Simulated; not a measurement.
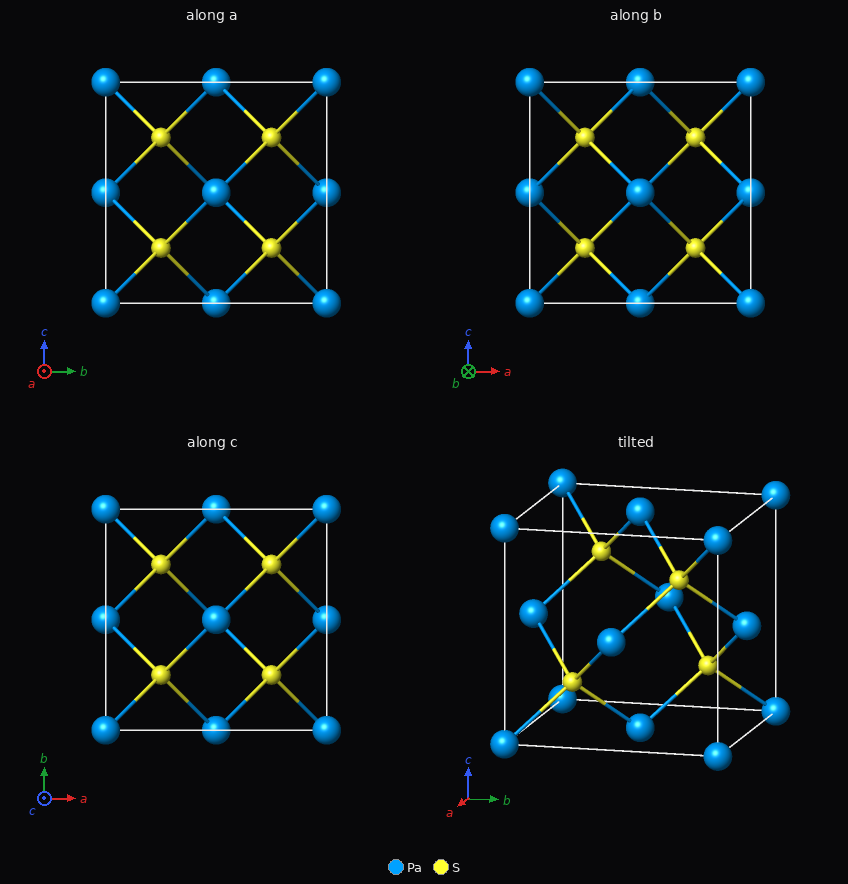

Drawn in the ball-and-stick manner and seen along the a axis, along the b axis, along the c axis and slightly off an axis. The box is the conventional unit cell; atoms on or close to its faces, edges and corners are drawn wherever they repeat.

Lattice parameters: a = 6.2639 Å, b = 6.2639 Å, c = 6.2639 Å, α = 90.000°, β = 90.000°, γ = 90.000°.

Express the structure as a CIF with its space group and independent sites.

Answer.
```cif
data_structure
_symmetry_space_group_name_H-M 'F -4 3 m'
_symmetry_Int_Tables_number 216
_cell_length_a 6.2639
_cell_length_b 6.2639
_cell_length_c 6.2639
_cell_angle_alpha 90.000
_cell_angle_beta 90.000
_cell_angle_gamma 90.000
_cell_volume 245.77
loop_
_atom_site_label
_atom_site_type_symbol
_atom_site_symmetry_multiplicity
_atom_site_Wyckoff_symbol
_atom_site_fract_x
_atom_site_fract_y
_atom_site_fract_z
_atom_site_occupancy
Pa1 Pa 4 a 0.0000 0.0000 0.0000 1
S1 S 4 d 0.2500 0.2500 0.7500 1
```

Provenance: a structure type filled with these elements by a generator (whether the compound takes this form wasn't checked). Earlier steps of the study may have refined or changed the cell and positions. It went into a calculation with the program.

At this level of theory the cell isn't at rest (stretched, at -5 GPa), so its distances can differ from those at equilibrium, the more so the softer the solid.

Timing: the PBEsol single point behind this (2 atoms in its input) needed 20 s of wall time on 4 threads of Arm Neoverse N1, with a peak memory of 0.4 GiB. Launch command: `dft run input.yaml --threads 4 --pin off --max-ram 4096MiB --backend cpu --events-out ev --progress --plain --runs-dir out`. The host was shared, and the program was a development build.
